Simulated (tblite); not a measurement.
## Geometry relaxation of C4H6F2N (charge +1)

- system: C4H6F2N, charge +1, SMILES CC#[N+]CC(F)F
- method: GFN2-xTB geometry optimisation, gas phase (tblite 0.8.0)

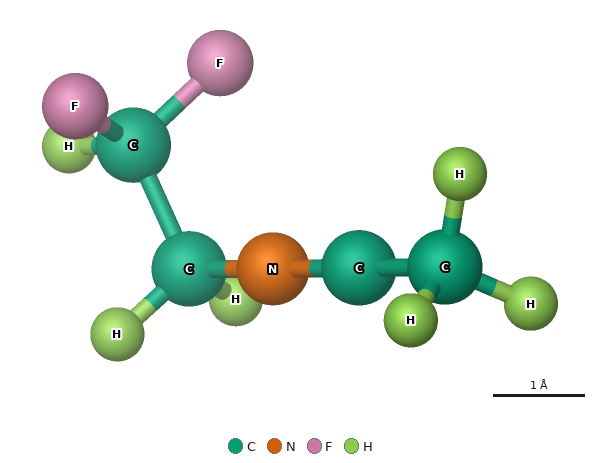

**Figure 1.** The starting structure (ball-and-stick view, seen at a tilt). Bond lengths as drawn: C–C 1.48 to 1.52 Å, C–F 1.34 to 1.36 Å, C–H 1.08 to 1.10 Å and C–N 1.44 to 1.45 Å.

Input file:
```
{"job": {"xc": "GFN2-xTB", "basis": "xTB", "kind": "relax"}, "charge": 1, "multiplicity": 1}
C      2.808300     0.416100     0.488900
C      1.444600     0.057800     0.054700
N      0.104300    -0.311100    -0.352100
C     -1.232900    -0.652800    -0.774800
C     -2.290000     0.078100     0.040000
F     -2.157100     1.420600    -0.113500
F     -2.175400    -0.192700     1.351800
H      2.775400     1.244100     1.216800
H      3.306400    -0.434700     0.961300
H      3.397500     0.738700    -0.360900
H     -1.351700    -1.742000    -0.635500
H     -1.332900    -0.424700    -1.828000
H     -3.300900    -0.197100    -0.280700
```

The first line tells a small driver script what to run in tblite; the rest is the geometry in Å.

Run on 1 CPU thread, shared host.

Launch command:
```bash
OMP_NUM_THREADS=1 python <driver script> task.json out
```

Log:
```
step      E/eV     max force
  0    -637.10475   12.511
  1    -639.09840   10.160
  2    -639.35082    5.989
  3    -639.69515    2.330
  4    -639.93448    3.449
  5    -640.06265    2.034
  6    -640.23463    1.421
  7    -640.30330    1.083
  8    -640.40964    0.515
  9    -640.42451    0.417
 10    -640.43355    0.162
 11    -640.43627    0.142
 12    -640.43962    0.142
 13    -640.44203    0.133
 14    -640.44464    0.153
 15    -640.44718    0.144
 16    -640.45003    0.152
 17    -640.45278    0.146
 18    -640.45514    0.149
 19    -640.45709    0.143
 20    -640.45895    0.124
 21    -640.46090    0.137
 22    -640.46278    0.124
 23    -640.46426    0.109
 24    -640.46531    0.092
 25    -640.46641    0.091
 26    -640.46813    0.123
 27    -640.47059    0.168
 28    -640.47320    0.172
 29    -640.47528    0.141
 30    -640.47701    0.143
 31    -640.47884    0.125
 32    -640.48099    0.131
 33    -640.48319    0.132
 34    -640.48516    0.145
 35    -640.48688    0.128
 36    -640.48831    0.134
 37    -640.48936    0.116
 38    -640.48994    0.046
 39    -640.49016    0.050
 40    -640.49028    0.047
 41    -640.49037    0.033
 42    -640.49037    0.033
 43    -640.49037    0.081
 44    -640.49041    0.014
 45    -640.49043    0.013
 46    -640.49045    0.023
 47    -640.49046    0.013
 48    -640.49046    0.003
```

Trajectory as extended XYZ (Å, eV, eV/Å), 12 frames, from step=0 to step=48:
```
13
Properties=species:S:1:pos:R:3:forces:R:3 step=0 energy=-637.10475
C     2.8083    0.4161    0.4889   -2.8260  -0.5680  -0.4600
C     1.4446    0.0578    0.0547  -10.6940  -2.8980  -3.1370
N     0.1043   -0.3111   -0.3521   11.6170   3.1330   3.4290
C    -1.2329   -0.6528   -0.7748    2.2870  -0.1640   0.8250
C    -2.2900    0.0781    0.0400   -0.1430   0.7420   0.3330
F    -2.1571    1.4206   -0.1135    0.0520  -0.3960   0.1050
F    -2.1754   -0.1927    1.3518    0.1260   0.0450  -0.1390
H     2.7754    1.2441    1.2168   -0.2470  -0.1630  -0.1460
H     3.3064   -0.4347    0.9613   -0.1940  -0.1600  -0.0210
H     3.3975    0.7387   -0.3609    0.0280   0.0640  -0.4080
H    -1.3517   -1.7420   -0.6355    0.1110   0.2180   0.0820
H    -1.3329   -0.4247   -1.8280    0.0560   0.2520  -0.3430
H    -3.3009   -0.1971   -0.2807   -0.1730  -0.1050  -0.1190
13
Properties=species:S:1:pos:R:3:forces:R:3 step=4 energy=-639.93448
C     2.6624    0.3816    0.4477   -0.0450  -0.0140  -0.0170
C     1.3165    0.0232    0.0261    2.8100   0.7920   0.9520
N     0.2619   -0.2687   -0.3101   -3.1800  -0.8630  -1.0180
C    -1.0953   -0.6320   -0.7345    0.2870   0.1390   0.1450
C    -2.2631    0.0886    0.0428    0.4310  -0.0090   0.0380
F    -2.1521    1.4171   -0.1073    0.0960   0.0370   0.0590
F    -2.1687   -0.1880    1.3535    0.0960   0.0610   0.0170
H     2.7350    1.2134    1.1881   -0.7690  -0.3940  -0.4000
H     3.2544   -0.4278    0.9395   -0.9130   0.0100  -0.3550
H     3.3508    0.7237   -0.3612   -0.9110  -0.2770  -0.0410
H    -1.3173   -1.7157   -0.6216    0.7430   0.4320   0.2370
H    -1.2989   -0.4107   -1.8060    0.7450   0.1810   0.4900
H    -3.2900   -0.2043   -0.2890    0.6100  -0.0960  -0.1060
13
Properties=species:S:1:pos:R:3:forces:R:3 step=8 energy=-640.40964
C     2.5937    0.3655    0.4267   -0.0230  -0.0130   0.0160
C     1.2989    0.0250    0.0358   -0.3010  -0.0100  -0.0760
N     0.2387   -0.2675   -0.3141   -0.0080   0.1800   0.2330
C    -1.0575   -0.6002   -0.6974    0.4400  -0.1660  -0.2100
C    -2.1937    0.1004    0.0578   -0.1330   0.1560   0.1690
F    -2.1211    1.4293   -0.0935    0.1810   0.1410   0.0650
F    -2.1374   -0.1756    1.3672    0.1720   0.0490   0.1560
H     2.5775    1.1792    1.1473   -0.1300   0.2190   0.1760
H     3.0982   -0.4753    0.8951    0.0160  -0.2820   0.1010
H     3.1987    0.6858   -0.4179    0.0100   0.0570  -0.2790
H    -1.1749   -1.6733   -0.5665   -0.0480  -0.3120   0.0710
H    -1.1564   -0.3615   -1.7540   -0.0490   0.0950  -0.3000
H    -3.1693   -0.2312   -0.3185   -0.1250  -0.1130  -0.1210
13
Properties=species:S:1:pos:R:3:forces:R:3 step=13 energy=-640.44203
C     2.5875    0.3669    0.4304   -0.0440   0.0130   0.0070
C     1.2904    0.0341    0.0396   -0.1280  -0.0080   0.0030
N     0.2232   -0.2482   -0.2895   -0.0170  -0.0220  -0.0300
C    -1.0443   -0.6139   -0.7134   -0.1300   0.0190   0.0230
C    -2.1866    0.1024    0.0603    0.0270  -0.0070  -0.0100
F    -2.0893    1.4339   -0.0806    0.0830  -0.0630  -0.0480
F    -2.1066   -0.1637    1.3736    0.0830  -0.0450  -0.0650
H     2.5515    1.1877    1.1524    0.0380   0.0220   0.0270
H     3.0756   -0.4958    0.8944   -0.0120   0.0190   0.0060
H     3.1732    0.6829   -0.4384   -0.0080   0.0070   0.0140
H    -1.1660   -1.6946   -0.5611    0.0270   0.0630  -0.0700
H    -1.1479   -0.3544   -1.7754    0.0280  -0.0750   0.0590
H    -3.1651   -0.2369   -0.3241    0.0520   0.0760   0.0830
13
Properties=species:S:1:pos:R:3:forces:R:3 step=17 energy=-640.45278
C     2.5668    0.3725    0.4357   -0.0100   0.0190   0.0160
C     1.2654    0.0451    0.0508    0.0490   0.0210   0.0380
N     0.2015   -0.2419   -0.2818    0.0570  -0.0860  -0.1040
C    -1.0553   -0.6223   -0.7226    0.0860  -0.0430  -0.0440
C    -2.1729    0.0983    0.0558   -0.0010   0.0590   0.0680
F    -2.0397    1.4249   -0.0857    0.0020   0.0970  -0.0560
F    -2.0577   -0.1690    1.3646    0.0030  -0.0650   0.0920
H     2.5531    1.1937    1.1590   -0.0100   0.0010   0.0050
H     3.0570   -0.4929    0.8936   -0.0480   0.0130   0.0130
H     3.1522    0.6820   -0.4364   -0.0430   0.0150   0.0070
H    -1.1643   -1.7006   -0.5813   -0.0130  -0.0980   0.0170
H    -1.1462   -0.3737   -1.7831   -0.0070   0.0270  -0.0910
H    -3.1644   -0.2157   -0.3007   -0.0670   0.0400   0.0380
13
Properties=species:S:1:pos:R:3:forces:R:3 step=21 energy=-640.46090
C     2.5507    0.3817    0.4444    0.0040   0.0060   0.0160
C     1.2495    0.0545    0.0634   -0.0400  -0.0360  -0.0580
N     0.2040   -0.2597   -0.3025    0.0580  -0.0540  -0.0490
C    -1.0561   -0.6368   -0.7378   -0.0360  -0.0060  -0.0100
C    -2.1596    0.1036    0.0622    0.0460  -0.0560  -0.0630
F    -2.0032    1.4296   -0.0972    0.0020  -0.0850   0.1070
F    -2.0215   -0.1818    1.3689    0.0030   0.1130  -0.0740
H     2.5529    1.2008    1.1675   -0.0370   0.0350   0.0290
H     3.0340   -0.4881    0.8980    0.0010  -0.0160   0.0360
H     3.1284    0.6863   -0.4334   -0.0060   0.0270  -0.0100
H    -1.1659   -1.7188   -0.5946   -0.0300   0.0490  -0.0010
H    -1.1466   -0.3848   -1.8014   -0.0350  -0.0070   0.0430
H    -3.1709   -0.1861   -0.2693    0.0710   0.0270   0.0330
13
Properties=species:S:1:pos:R:3:forces:R:3 step=26 energy=-640.46813
C     2.5300    0.3916    0.4560    0.0080  -0.0040  -0.0110
C     1.2342    0.0537    0.0598    0.0940  -0.0080   0.0070
N     0.2122   -0.2944   -0.3392   -0.0080   0.0120   0.0070
C    -1.0595   -0.6520   -0.7550    0.0040  -0.0050  -0.0040
C    -2.1346    0.1027    0.0616    0.0170   0.0620   0.0690
F    -1.9573    1.4247   -0.0842    0.0310   0.0900  -0.0500
F    -1.9762   -0.1699    1.3658    0.0290  -0.0600   0.0830
H     2.5345    1.2139    1.1808   -0.0840  -0.0670  -0.0600
H     3.0104   -0.4823    0.9124   -0.0100   0.0790  -0.0140
H     3.1027    0.6989   -0.4274    0.0070  -0.0010   0.0810
H    -1.1800   -1.7291   -0.6096   -0.0510  -0.0600   0.0010
H    -1.1612   -0.3988   -1.8139   -0.0490   0.0070  -0.0600
H    -3.1598   -0.1584   -0.2390    0.0100  -0.0440  -0.0490
13
Properties=species:S:1:pos:R:3:forces:R:3 step=30 energy=-640.47701
C     2.5037    0.3991    0.4643    0.0130  -0.0070  -0.0190
C     1.2274    0.0342    0.0374   -0.0070  -0.0310  -0.0070
N     0.2246   -0.3399   -0.3882   -0.0340   0.0390   0.0230
C    -1.0658   -0.6667   -0.7718    0.0010  -0.0170  -0.0130
C    -2.0978    0.1176    0.0780    0.0320  -0.0440  -0.0450
F    -1.8948    1.4374   -0.0719   -0.0230  -0.0580  -0.0330
F    -1.9152   -0.1615    1.3796   -0.0170  -0.0270  -0.0570
H     2.4750    1.2193    1.1867   -0.1160   0.0090   0.0010
H     2.9919   -0.4583    0.9355    0.0390  -0.0190   0.0110
H     3.0890    0.7216   -0.4008    0.0780   0.0150  -0.0140
H    -1.2172   -1.7424   -0.6277   -0.0010   0.0140   0.0260
H    -1.1993   -0.4159   -1.8303    0.0090   0.0270   0.0260
H    -3.1259   -0.1440   -0.2228    0.0270   0.0990   0.1000
13
Properties=species:S:1:pos:R:3:forces:R:3 step=34 energy=-640.48516
C     2.4761    0.4063    0.4689   -0.0050  -0.0080   0.0120
C     1.2181    0.0090    0.0160    0.0350  -0.0350  -0.0880
N     0.2256   -0.3721   -0.4278    0.0370  -0.0340  -0.0090
C    -1.0727   -0.6882   -0.7942   -0.0190   0.0340   0.0290
C    -2.0517    0.1221    0.0843   -0.1070   0.0140   0.0120
F    -1.8223    1.4362   -0.0753    0.0600  -0.0090   0.0180
F    -1.8428   -0.1676    1.3795    0.0530   0.0180  -0.0080
H     2.3795    1.2242    1.1902   -0.0300  -0.0020  -0.0160
H     2.9769   -0.4340    0.9593    0.0120   0.0060   0.0090
H     3.0889    0.7470   -0.3722   -0.0180   0.0040   0.0280
H    -1.2522   -1.7586   -0.6428    0.0690   0.0190   0.0070
H    -1.2322   -0.4290   -1.8466    0.0580   0.0030   0.0100
H    -3.0955   -0.0948   -0.1712   -0.1450  -0.0090  -0.0040
13
Properties=species:S:1:pos:R:3:forces:R:3 step=39 energy=-640.49016
C     2.4635    0.4058    0.4701   -0.0040  -0.0060  -0.0100
C     1.2255   -0.0141   -0.0137    0.0080  -0.0030   0.0010
N     0.2294   -0.3937   -0.4494   -0.0490  -0.0060  -0.0050
C    -1.0783   -0.6934   -0.8006    0.0030  -0.0130  -0.0150
C    -2.0423    0.1267    0.0894    0.0180  -0.0030  -0.0040
F    -1.7831    1.4352   -0.0730   -0.0160   0.0140   0.0140
F    -1.8050   -0.1666    1.3791   -0.0190   0.0130   0.0130
H     2.3151    1.2223    1.1848    0.0100  -0.0060  -0.0030
H     2.9739   -0.4196    0.9744    0.0020  -0.0010   0.0200
H     3.0910    0.7627   -0.3512    0.0110   0.0210  -0.0040
H    -1.2572   -1.7623   -0.6449    0.0130  -0.0070  -0.0160
H    -1.2380   -0.4310   -1.8514    0.0110  -0.0150  -0.0090
H    -3.0988   -0.0715   -0.1457    0.0110   0.0120   0.0160
13
Properties=species:S:1:pos:R:3:forces:R:3 step=43 energy=-640.49037
C     2.4638    0.4049    0.4692   -0.0090  -0.0050  -0.0070
C     1.2263   -0.0164   -0.0161    0.0650   0.0210   0.0270
N     0.2287   -0.3940   -0.4494   -0.0720  -0.0250  -0.0280
C    -1.0786   -0.6941   -0.8014    0.0030   0.0040   0.0050
C    -2.0416    0.1270    0.0896   -0.0010   0.0020   0.0020
F    -1.7843    1.4362   -0.0718   -0.0030  -0.0010   0.0070
F    -1.8064   -0.1656    1.3801   -0.0040   0.0070   0.0000
H     2.3130    1.2212    1.1837    0.0030  -0.0010   0.0000
H     2.9751   -0.4184    0.9764   -0.0040  -0.0010   0.0060
H     3.0932    0.7648   -0.3498    0.0010   0.0070  -0.0030
H    -1.2572   -1.7631   -0.6456    0.0100   0.0000  -0.0150
H    -1.2382   -0.4317   -1.8525    0.0100  -0.0140   0.0000
H    -3.0982   -0.0706   -0.1444    0.0010   0.0060   0.0060
13
Properties=species:S:1:pos:R:3:forces:R:3 step=48 energy=-640.49046
C     2.4638    0.4047    0.4686    0.0000   0.0000   0.0010
C     1.2264   -0.0167   -0.0161    0.0010   0.0020   0.0000
N     0.2281   -0.3941   -0.4494    0.0010   0.0000   0.0020
C    -1.0789   -0.6940   -0.8012    0.0020  -0.0010  -0.0010
C    -2.0420    0.1274    0.0900   -0.0020   0.0000   0.0000
F    -1.7846    1.4366   -0.0708    0.0010  -0.0010   0.0000
F    -1.8069   -0.1646    1.3806    0.0000   0.0000  -0.0010
H     2.3136    1.2207    1.1834   -0.0010   0.0020   0.0000
H     2.9744   -0.4184    0.9772    0.0000  -0.0010  -0.0010
H     3.0931    0.7658   -0.3500   -0.0010  -0.0010   0.0000
H    -1.2559   -1.7636   -0.6480    0.0000  -0.0030   0.0010
H    -1.2367   -0.4338   -1.8529    0.0000   0.0010  -0.0020
H    -3.0986   -0.0695   -0.1434   -0.0010   0.0020   0.0020
```

Summary:

| quantity | value |
| --- | --- |
| outcome | converged |
| total energy | −640.4905 eV |
| peak memory | 0.18 GiB |

The GFN2-xTB geometry optimisation behind this (13 atoms in its input) needed 0.22 s (wall time) on one thread of Arm Neoverse V1. The machine was shared with other jobs, which can slow a run.
